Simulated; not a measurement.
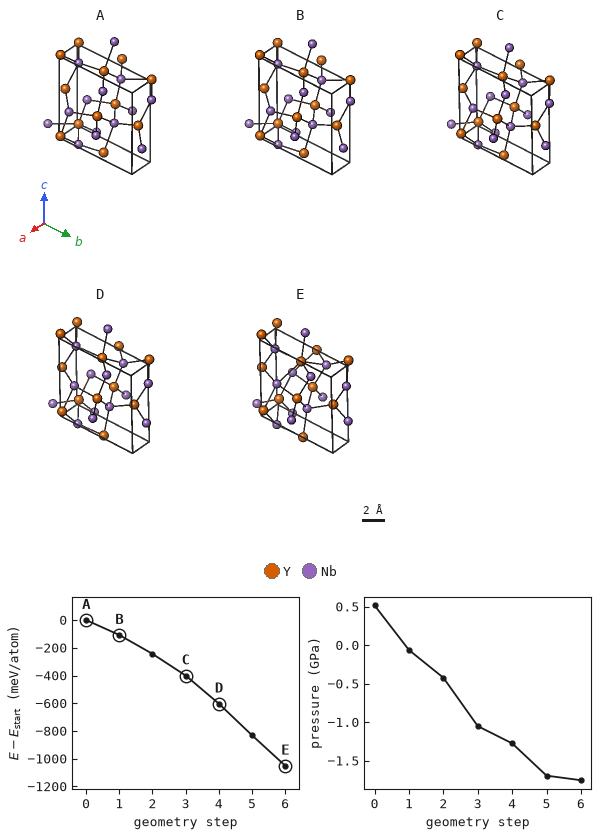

Frames of a relaxation of a crystal of YNb (built on the zinc blende_216 type) (coarse preliminary run), marked on the history of the run. The picture is a ball-and-stick view of the cell of the calculation, seen slightly off an axis.

Theory: DFT PBE, scalar-relativistic, plane waves, PAW. Settings: plane-wave cutoff 420 eV; k-point mesh 6 × 4 × 4; occupations gaussian; smearing width 0.1 eV; no spin polarisation; cell and atoms relaxed; force threshold 0.015 eV/Å; at most 120 steps.

What happens along the run?

Answer. The run was cut off at its time limit before the relaxation converged, so the last structure is only a point on the way. Over 6 geometry steps the energy falls by 1050 meV per atom. Largest force component: 1.3 eV/Å at the start, 2.3 eV/Å at the end. Pressure: 0.51 GPa at the start and −1.75 GPa at the end. The largest move relative to the cell is that of a Nb atom, 1.01 Å along [−3 1 2]. By element the largest moves are Nb 1.01 Å, Y 0.81 Å. The drawn cell changes as follows: a 4.431 → 4.302 Å (−2.9 %), b 7.875 → 7.848 Å (−0.3 %), c 7.805 → 7.285 Å (−6.7 %), α 109.7° → 110.8°, β 90.4° → 88.9°, γ 87.7° → 83.4°; the volume changes by −11.1 %. Near-neighbour distances that change, for instance: Nb–Y 4.957 → 3.074 Å, Nb–Nb 4.658 → 3.243 Å, Y–Y 4.302 → 3.505 Å, Y–Y 4.028 → 3.599 Å. New bonds form: Nb–Y (4.96 → 3.07 Å). Bond angles that change, for instance: Y–Nb–Y 120.0° → 165.0°, Nb–Y–Nb 102.5° → 66.3°, Y–Nb–Y 116.0° → 85.7°. The space group stays P1 (No. 1). Cost: 15 min on 1 thread of AMD EPYC 7R43 64-Core Processor (Zen 3), with other jobs on the host, peak memory 0.83 GiB. From step 0 to 1: a Nb atom moves most (0.19 Å), volume −0.9 %, energy −108 meV per atom. From step 1 to 3: a Nb atom moves most (0.38 Å), volume −2.8 %, energy −292 meV per atom. From step 3 to 4: a Y atom moves most (0.20 Å), volume −2.9 %, energy −203 meV per atom. From step 4 to 6: a Nb atom moves most (0.35 Å), volume −4.9 %, energy −448 meV per atom.

| step | E − E(0), meV/atom | largest force component, eV/Å | pressure, GPa | volume, Å³/atom |
| --- | --- | --- | --- | --- |
| 0 | 0.00 | 1.2536 | 0.51 | 32.019 |
| 1 | -107.71 | 1.6936 | -0.06 | 31.737 |
| 2 | -243.87 | 2.1454 | -0.42 | 31.234 |
| 3 | -400.15 | 2.2493 | -1.05 | 30.847 |
| 4 | -602.84 | 2.2044 | -1.27 | 29.954 |
| 5 | -831.00 | 2.1300 | -1.69 | 29.218 |
| 6 | -1050.43 | 2.3186 | -1.75 | 28.480 |
